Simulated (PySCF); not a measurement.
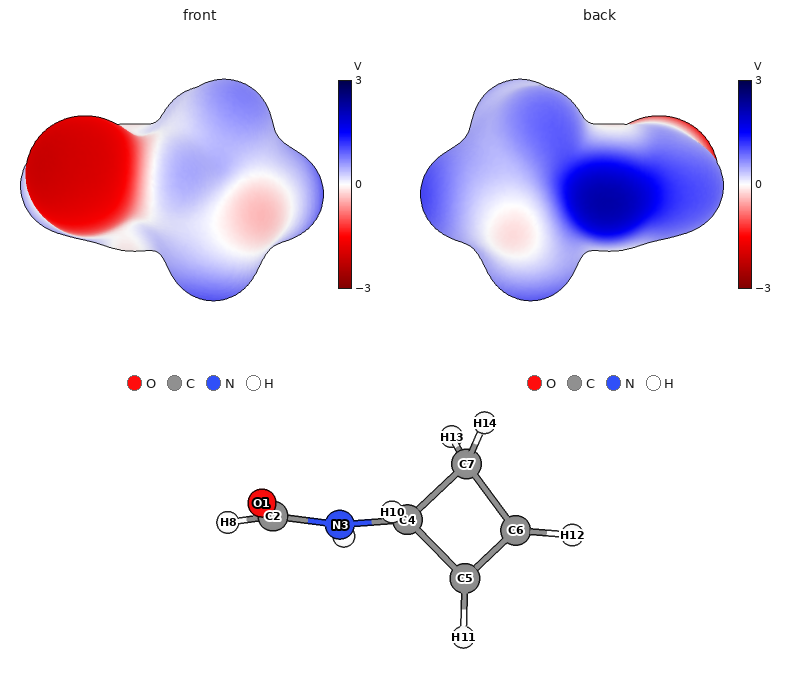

*C5H7NO. The molecular electrostatic potential painted on the density surface at 0.002 e/bohr³, seen from the front and from behind; red is negative and blue positive. The bare structure is drawn below in the same view.*

Geometry: GFN2-xTB.

Theory: PBE0/pcSseg-1, SCF density, gas phase, non-relativistic (PySCF).

| atom | x (Å) | y (Å) | z (Å) |
| --- | --- | --- | --- |
| O | 2.6468 | 0.7518 | -1.1600 |
| C | 2.3901 | 0.0979 | -0.1815 |
| N | 1.1548 | -0.2622 | 0.2147 |
| C | -0.0286 | 0.0982 | -0.5186 |
| C | -1.0547 | -0.9869 | -0.7404 |
| C | -2.0162 | -0.3384 | -0.0908 |
| C | -1.1503 | 0.8362 | 0.2745 |
| H | 3.1691 | -0.2804 | 0.5073 |
| H | 1.0310 | -0.8233 | 1.0425 |
| H | 0.3052 | 0.6194 | -1.4183 |
| H | -0.9916 | -1.9248 | -1.2596 |
| H | -3.0549 | -0.5340 | 0.1023 |
| H | -0.9462 | 0.9492 | 1.3379 |
| H | -1.4551 | 1.7968 | -0.1370 |

Where is the surface potential most negative and most positive?

Answer. The most negative region (about −2.1 V) lies over O1, the most positive (about +2.2 V) over H9. O1 is a likely acceptor of a hydrogen bond.

What dipole moment does the calculation give?

Answer. Its dipole moment is 3.88 D.

The PBE0/pcSseg-1 NMR shielding run behind this (14 atoms in its input) took 64 s (wall time) on one thread of Intel Xeon at 2.5 GHz, with a peak memory of 0.7 GiB. The host was shared, so the time is rough.
